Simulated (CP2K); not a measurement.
# BOF (fluoro(oxo)borane) at PBE/DZVP-MOLOPT-SR-GTH (core potential)

Aim: the vertical singlet–triplet gap of BOF (fluoro(oxo)borane) at PBE/DZVP-MOLOPT-SR-GTH (core potential), from 2 runs. 

The calculation is run with CP2K 2026.2.

6 further runs of the same task are left out: 3 that didn't finish, 3 set aside as unsound or not needed.

## 1. The molecule

BOF: 3 atoms, total charge 0, spin state singlet. SMILES: `O=BF`. The shape is that of a PBE0-D4/def2-TZVP optimisation.

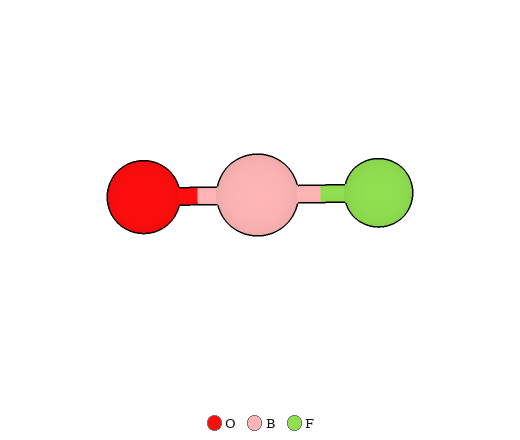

The structure, seen from a chosen angle (oxygen red, boron pink, fluorine green).

## 2. A single-point energy at PBE/DZVP-MOLOPT-SR-GTH (core potential)

molecule.inp

```
&GLOBAL
  PROJECT molecule
  RUN_TYPE ENERGY
  PRINT_LEVEL MEDIUM
&END

&FORCE_EVAL
  METHOD Quickstep
  &DFT
    BASIS_SET_FILE_NAME BASIS_MOLOPT
    POTENTIAL_FILE_NAME GTH_POTENTIALS
    &QS
      METHOD GPW
      EPS_DEFAULT 1.0E-10
    &END
    &MGRID
      CUTOFF 400
      REL_CUTOFF 50
      NGRIDS 4
    &END
    &POISSON
      PERIODIC NONE
      POISSON_SOLVER MULTIPOLE
    &END
    &SCF
      SCF_GUESS ATOMIC
      EPS_SCF 1.0E-06
      MAX_SCF 100
      ADDED_MOS 3
      &DIAGONALIZATION
        ALGORITHM STANDARD
      &END
      &MIXING
        METHOD PULAY_MIXING
        ALPHA 0.2
        NBUFFER 8
      &END
    &END
    &XC
      &XC_FUNCTIONAL PBE
      &END
    &END
    &PRINT
      &MOMENTS
        PERIODIC F
        REFERENCE COM
        MAX_MOMENT 1
      &END
      &MO ON
        ENERGIES T
        OCCUPATION_NUMBERS T
        NDIGITS 6
        &EACH
          QS_SCF 0
        &END
        ADD_LAST NUMERIC
      &END
      &HIRSHFELD OFF
      &END
    &END
  &END
  &SUBSYS
    &CELL
      ABC 9 8.1 8
      PERIODIC NONE
    &END
    &COORD
      O      0.983100    -0.565100     0.479900
      B      0.020300    -0.011600     0.009900
      F     -1.003400     0.576800    -0.489800
    &END
    &TOPOLOGY
      &CENTER_COORDINATES
      &END
    &END
    &KIND O
      BASIS_SET DZVP-MOLOPT-SR-GTH-q6
      POTENTIAL GTH-PBE-q6
    &END
    &KIND B
      BASIS_SET DZVP-MOLOPT-SR-GTH-q3
      POTENTIAL GTH-PBE-q3
    &END
    &KIND F
      BASIS_SET DZVP-MOLOPT-SR-GTH-q7
      POTENTIAL GTH-PBE-q7
    &END
  &END
&END
```

On the command line:

```console
$ OMP_NUM_THREADS=1 cp2k.psmp molecule.inp > molecule.out
```

Log:

```text
CP2K| version string:                                       CP2K version 2026.2
[...]
 GLOBAL| Method name                                                        CP2K
[...]
 GLOBAL| Run type                                                         ENERGY
[...]
 DFT| Spin restricted Kohn-Sham (RKS) calculation                            RKS
 DFT| Multiplicity                                                             1
[...]
 DFT| Charge                                                                   0
[...]
 FUNCTIONAL| PBE:
 QS| Method:                                                                 GPW
[...]
 QS| Density cutoff [a.u.]:                                                200.0
[...]
 QS| Relative density cutoff [a.u.]:                                        25.0
[...]
                             - Atoms:                                          3
[...]
                             - Spherical basis functions:                     39
[...]
 Number of electrons:                                                         16
[...]
     1 NoMix/Diag. 0.20E+00    0.7     1.50732286       -42.9121923698 -4.29E+01
[...]
    13 Pulay/Diag. 0.20E+00    0.8     0.00000075       -43.1585560551  2.39E-07
  *** SCF run converged in    13 steps ***
[...]
  Overlap energy of the core charge distribution:               0.00002313599507
  Self energy of the core charge distribution:               -111.89807878505674
  Core Hamiltonian energy:                                     31.96455949452162
  Hartree energy:                                              45.99134720731658
  Exchange-correlation energy:                                 -9.21640710791649
  Total energy:                                               -43.15855605513996
[...]
                     Mulliken Population Analysis
 #  Atom  Element  Kind  Atomic population                           Net charge
       1     O        1          6.130218                             -0.130218
       2     B        2          2.739638                              0.260362
       3     F        3          7.130144                             -0.130144
 # Total charge                             16.000000                 -0.000000
[...]
  Dipole moment [Debye]
    X= -0.1613633E+01 Y=  0.9331510E+00 Z= -0.7927307E+00  Total=      2.0255874
 ENERGY| Total FORCE_EVAL ( QS ) energy [hartree]            -43.158556055139961
[...]
```

Wall time 11 s (1 thread of Arm Neoverse V1, shared host); peak memory 0.88 GiB.

## 3. The triplet, same level

mol.inp

```
&GLOBAL
  PROJECT mol
  RUN_TYPE ENERGY
  PRINT_LEVEL MEDIUM
&END GLOBAL

&FORCE_EVAL
  METHOD QUICKSTEP
  &DFT
    BASIS_SET_FILE_NAME BASIS_MOLOPT
    POTENTIAL_FILE_NAME GTH_POTENTIALS
    MULTIPLICITY 3
    SPIN_POLARIZED T
    # Quickstep
    &QS
      METHOD GPW
      EPS_DEFAULT 1.0E-10
    &END QS
    &MGRID
      CUTOFF 400
      REL_CUTOFF 50
      NGRIDS 4
    &END MGRID
    &POISSON
      PERIODIC NONE
      POISSON_SOLVER MULTIPOLE
    &END POISSON
    &SCF
      SCF_GUESS ATOMIC
      EPS_SCF 1.0E-06
      MAX_SCF 50
      &OT
        MINIMIZER DIIS
        PRECONDITIONER FULL_ALL
      &END OT
      &OUTER_SCF
        EPS_SCF 1.0E-06
        MAX_SCF 10
      &END OUTER_SCF
    &END SCF
    # exchange and correlation
    &XC
      &XC_FUNCTIONAL PBE
      &END XC_FUNCTIONAL
    &END XC
    # extra output
    &PRINT
      &MOMENTS
        PERIODIC F
        REFERENCE COM
        MAX_MOMENT 1
      &END MOMENTS
      &MO_CUBES
        NLUMO 3
        NHOMO -1
        WRITE_CUBE F
      &END MO_CUBES
      &HIRSHFELD OFF
      &END HIRSHFELD
    &END PRINT
  &END DFT
  &SUBSYS
    # vacuum box
    &CELL
      ABC 9 8.1 8
      PERIODIC NONE
    &END CELL
    &COORD
      SCALED T
      O    0.61036111   0.42951235   0.56060625
      B    0.50338333   0.49784568   0.50185625
      F    0.38963889   0.57048765   0.43939375
    &END COORD
    &KIND O
      BASIS_SET DZVP-MOLOPT-SR-GTH-q6
      POTENTIAL GTH-PBE-q6
    &END KIND
    &KIND B
      BASIS_SET DZVP-MOLOPT-SR-GTH-q3
      POTENTIAL GTH-PBE-q3
    &END KIND
    &KIND F
      BASIS_SET DZVP-MOLOPT-SR-GTH-q7
      POTENTIAL GTH-PBE-q7
    &END KIND
  &END SUBSYS
&END FORCE_EVAL
```

On the command line:

```console
$ OMP_NUM_THREADS=1 cp2k.psmp mol.inp > mol.out
```

Log:

```text
CP2K| version string:                                       CP2K version 2026.2
[...]
 GLOBAL| Method name                                                        CP2K
[...]
 GLOBAL| Run type                                                         ENERGY
[...]
 DFT| Spin unrestricted (spin-polarized) Kohn-Sham calculation               UKS
 DFT| Multiplicity                                                             3
[...]
 DFT| Charge                                                                   0
[...]
 FUNCTIONAL| PBE:
 QS| Method:                                                                 GPW
[...]
 QS| Density cutoff [a.u.]:                                                200.0
[...]
 QS| Relative density cutoff [a.u.]:                                        25.0
[...]
                             - Atoms:                                          3
[...]
                             - Spherical basis functions:                     39
[...]
 Number of electrons:                                                          9
[...]
     1 OT DIIS     0.15E+00    1.2     0.13730898       -41.6790231836 -4.17E+01
[...]
    13 OT DIIS     0.15E+00    1.2     0.00000092       -42.8660487114 -3.07E-09
  *** SCF run converged in    13 steps ***
[...]
  Overlap energy of the core charge distribution:               0.00002313599624
  Self energy of the core charge distribution:               -111.89807878505674
  Core Hamiltonian energy:                                     32.10910619983457
  Hartree energy:                                              46.07742135884408
  Exchange-correlation energy:                                 -9.15452062098782
  Total energy:                                               -42.86604871136966
[...]
                     Mulliken Population Analysis
 #  Atom  Element  Kind  Atomic population (alpha,beta) Net charge  Spin moment
       1     O        1         3.122102     2.463312     0.414586     0.658789
       2     B        2         2.508753     1.092496    -0.601249     1.416257
       3     F        3         3.369145     3.444192     0.186663    -0.075047
 # Total charge and spin        9.000000     7.000000     0.000000     2.000000
[...]
  Dipole moment [Debye]
    X=  0.3350561E+00 Y= -0.1952624E+00 Z=  0.1750386E+00  Total=      0.4254744
[...]
 HOMO - LUMO gap [eV] :    0.919676
 ENERGY| Total FORCE_EVAL ( QS ) energy [hartree]            -42.866048711369665
[...]
```

It took 80 s on 1 thread of Arm Neoverse V1, shared host; peak memory 0.68 GiB.

## 4. Results

At PBE/DZVP-MOLOPT-SR-GTH (core potential):

| quantity | value |
| --- | --- |
| singlet: total energy | -43.15856 Eh |
| singlet: dipole moment | 2.03 D |
| singlet: HOMO energy | -8.62 eV |
| singlet: LUMO energy | -0.61 eV |
| singlet: HOMO–LUMO gap | 8.01 eV |
| triplet: total energy | -42.86605 Eh |
| triplet: dipole moment | 0.43 D |
| triplet: HOMO energy (highest over α and β) | -1.73 eV |
| triplet: ⟨S²⟩ | 2.002 |
| vertical energy of the triplet above the singlet | 7.960 eV |

In words: At this shape the triplet lies 7.96 eV (768 kJ/mol) above the singlet.
